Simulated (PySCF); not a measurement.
C$_{6}$H$_{6}$O, SMILES `Oc1ccccc1`.

Computed with PySCF, PBE0/6-311G**, geometry: GFN2-xTB. No frequency check shows the geometry to be a minimum. Without diffuse functions Rydberg states are missing, so the states' numbers hold for this basis only.

Input

```python
import numpy as np
from pyscf import gto, scf, dft, tdscf
from pyscf.scf import atom_ks, atom_hf
from scipy.linalg import block_diag

def solve(mol, dm0=None, hcore=None):
    mf = (dft.UKS if mol.spin else dft.RKS)(mol, xc='pbe0')
    mf.grids.level = 3
    mf = mf.density_fit(auxbasis='def2-universal-jkfit')
    mf.conv_tol, mf.max_cycle = 1e-8, 80
    if hcore is not None:
        mf.get_hcore = lambda *args: hcore
    mf.kernel(dm0)
    if not mf.converged:
        mf = mf.newton().run(mf.mo_coeff, mf.mo_occ, max_cycle=30)
    assert mf.converged, 'SCF not converged'
    return mf

mol = gto.M(atom='''
O     -2.29411    -0.11411     0.00000
C     -0.93509    -0.03413     0.00000
C     -0.20604    -1.21930     0.00000
C      1.17423    -1.17693     0.00000
C      1.84031     0.03818     0.00000
C      1.11514     1.21638     0.00000
C     -0.26809     1.18480     0.00000
H     -2.67312     0.77310     0.00000
H     -0.74031    -2.15600     0.00000
H      1.73450    -2.10005     0.00000
H      2.91923     0.06617     0.00000
H      1.62513     2.16856     0.00000
H     -0.83525     2.10709     0.00000
''', basis='6-311g**', charge=0, spin=0, verbose=4)
mf = solve(mol)
td = mf.TDDFT()
td.nstates, td.singlet, td.conv_tol = 6, True, 1e-5
td.kernel()
td.analyze()
x, y = np.array([p[0] for p in td.xy]), np.array([p[1] + 0 * p[0] for p in td.xy])
f, mu = td.oscillator_strength(), td.transition_dipole()
nto = [td.get_nto(state=i + 1, verbose=4) for i in range(len(td.e))]
# spherically averaged free atoms, for the promolecule
atm = atom_ks.get_atm_nrks(mol, xc='pbe0')
pro = block_diag(*[(atm[a[0]][2] * atm[a[0]][3]) @ atm[a[0]][2].T for a in mol._atom])
np.savez('result.npz', e=td.e, f=f, ok=td.converged, w=[n[0] for n in nto], nto=[n[1] for n in nto], x=x, y=y, c=mf.mo_coeff, occ=mf.mo_occ, eps=mf.mo_energy, pro=pro, mu=mu)
```

Run with:

```sh
OMP_NUM_THREADS=1 python input.py
```

The run took 12 min on 1 thread of Intel(R) Xeon(R) Platinum 8259CL CPU @ 2.50GHz (Skylake/Cascade Lake), with other jobs on the host, peak memory 0.96 GiB.

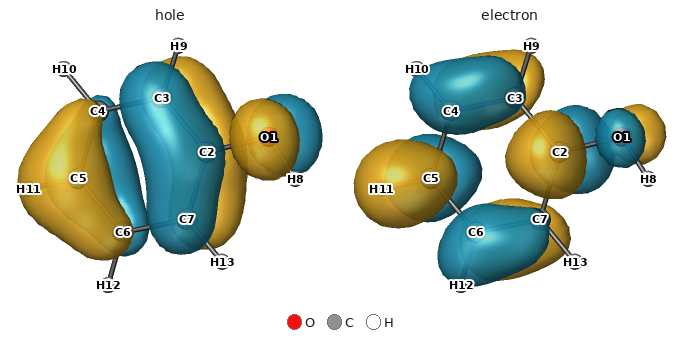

Leading natural transition orbital pair of S₂ (full linear response singlet states); the surfaces enclose about 78 % of each orbital's density.

Q: Give its energy, strength and character.

A: 6.14 eV (202 nm), f = 0.038, π → π*; the leading pair carries 68 %; hole on C3 and C5 (15 % each), C2 and C7 (14 % each) and O1 (13 %), electron on C5 (18 %), C2 (17 %) and C4 and C6 (14 % each) (shares are of the whole state, not of the leading pair alone); their centroids lie 0.4 Å apart. In canonical orbitals it is mainly HOMO → LUMO+1 (69 %). The HOMO–LUMO gap is 6.37 eV.
